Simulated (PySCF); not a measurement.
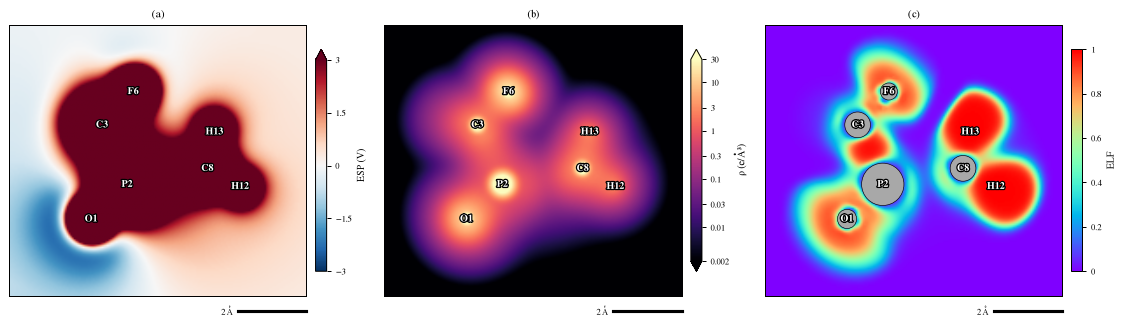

The picture shows: C₄H₆F₃OP (SMILES O=P1(C(F)(F)F)CCC1). (a) molecular electrostatic potential; (b) total electron density; (c) ELF on the plane of atoms H12, C8 and H13. Grey discs cover the atomic cores in the ELF map.

Geometry: GFN2-xTB.

These are results of PBE0/pcSseg-1, SCF density, gas phase, non-relativistic (PySCF 2.14.0), not measurements.

Input

```
{"job": {"kind": "nmr", "xc": "PBE0", "basis": "pcSseg-1"}, "charge": 0, "multiplicity": 1}
O      1.188667     0.179080    -2.161021
P      0.562432     0.048335    -0.850968
C      1.803188    -0.559841     0.442417
F      2.824036     0.293867     0.542463
F      2.292915    -1.749184     0.086281
F      1.285128    -0.700585     1.669254
C     -0.996911    -0.869622    -0.488650
C     -1.434221     0.269978     0.459478
C     -0.428100     1.350361     0.002192
H     -0.942714    -1.861538    -0.046902
H     -1.601851    -0.916232    -1.394177
H     -2.475648     0.562600     0.341879
H     -1.266032    -0.002539     1.499558
H      0.032271     1.937781     0.792624
H     -0.847572     2.025528    -0.743684
```

Launched as:

```sh
OMP_NUM_THREADS=1 python probes_run.py task.json out
```

Question: What do the fields say about this system?

Answer: The section cuts through O, P, C, F and H sites. C–F (1.34 Å): the density is about 2.4 e/Å³ at the midpoint; the ELF peaks at about 0.85 between the atoms (a polar covalent bond). P–O (1.46 Å): ρ at the midpoint is about 1.9 e/Å³; the ELF peaks at about 0.80 between the atoms: a short, strongly polar bond. C–H (1.09 Å): ρ is about 2 e/Å³ halfway; the ELF climbs to about 1 towards the hydrogen, as it does in any bond to H (an ordinary covalent bond to hydrogen). C–P (1.89 Å): ρ is about 1.2 e/Å³ halfway; the ELF peaks at about 1 between the atoms; a covalent bond. The ELF also peaks beside O1 and F6, away from the bonds: lone-pair regions. Outside the dense part of the molecule the potential is most negative (−2.3 V) near O1.

The PBE0/pcSseg-1 NMR shielding run behind this (15 atoms in its input) needed 61 s on one thread of Arm Neoverse N1, with a peak memory of 0.84 GiB. The host was shared with other jobs.
